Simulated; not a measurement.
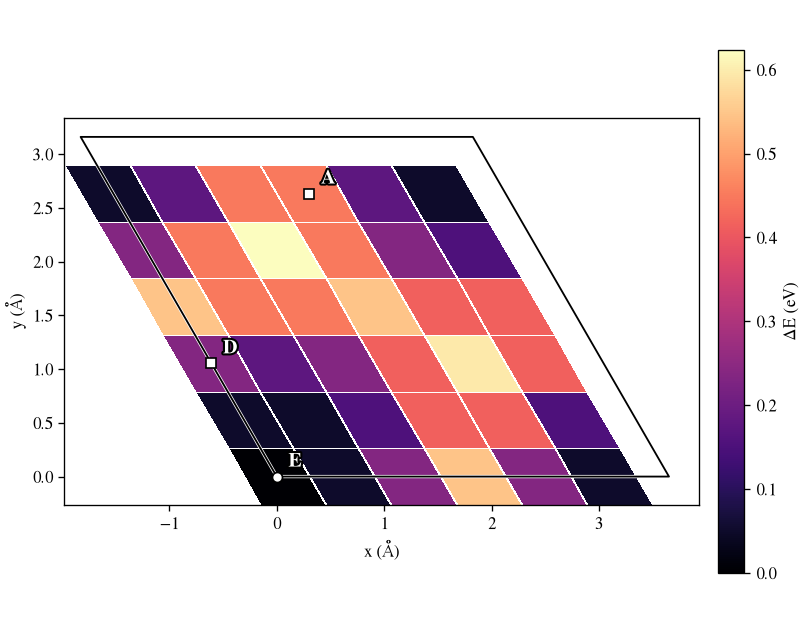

Cl on a two-dimensional sheet of ZrS₂ of the 1T type (12 atoms of substrate and one adsorbate in a 2 × 2 cell). Cl is moved over the surface cell; relaxed at each place: the height of the adsorbate's atoms; substrate rigid; the origin of the map has the adsorbate above S5. Places are given modulo a cell vector. The map is drawn in real space over the plane of the surface. The scan uses a 6 × 6 grid; 10 points were computed and 26 follow by symmetry. Places are given in fractions of the 1 × 1 surface cell. All energies are given in eV relative to the lowest grid point. Energies and slopes of some neighbouring points disagree (a jump in structure or state, or too coarse a mesh). The magnetic moment jumps between some neighbouring points. Method: DFT PBE+D3(BJ), scalar-relativistic, plane waves, PAW. Settings: cutoff 420 eV, k-mesh 6×6×1, gaussian smearing 0.05 eV, spin-polarised.

Drawn: one coloured cell a grid point, the outline of one cell of the plane, lettered points.

### Is D the lowest point of the computed grid?

No. D lies 0.236 eV above the lowest grid point, which is at the top site over a surface S atom, (0/6, 0/6) of the cell vectors.

### Rank the lettered points by energy, lowest first.

E (0.000 eV), D (0.236 eV), A (0.448 eV).

PAW datasets: the set soft_1.

Run time: the run behind this (13 atoms in its input) took 33 min of wall time on 4 threads of Arm Neoverse V2. Command: `dft run input.yaml --threads 4 --pin off --max-ram 12288MiB --backend cpu --events-out ev --progress --plain --runs-dir out`. The host was shared, and the program was a development build.
